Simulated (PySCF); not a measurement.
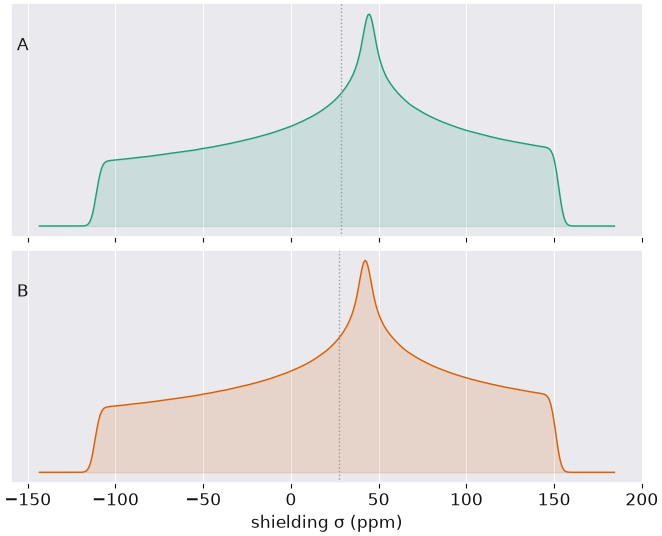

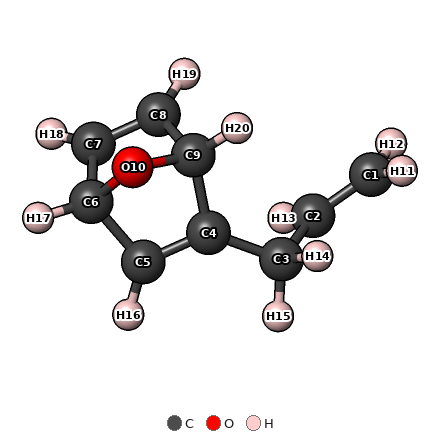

Static powder patterns (¹³C) from GIAO shielding tensors of C₉H₁₀O, SMILES C=CCC1=C[C@@H]2C=C[C@H]1O2, PBE0/pcSseg-1 (IEF-PCM dimethylsulfoxide) with PySCF 2.14.0, at a PBE0-D3(BJ)/def2-SVP geometry (no frequency check); absolute shielding, one fixed geometry of the isolated molecule without any motion, no dipolar terms. The dotted line is the isotropic value; skew is 3(σiso − σ22)/span.

Question: The patterns belong to C8 and C7, from the top. Give the principal values, span and skew.

Answer: C8: σ11, σ22, σ33 = −111, 44, 153 ppm, isotropic 29, span 264 ppm, skew −0.18; C7: σ11, σ22, σ33 = −112, 42, 151 ppm, isotropic 27, span 263 ppm, skew −0.17.

Caveats: one conformer of a flexible molecule.

Cost: the PBE0/pcSseg-1 NMR shielding run behind this (20 atoms in its input) took 71 s of wall time on one thread (processor not recorded).
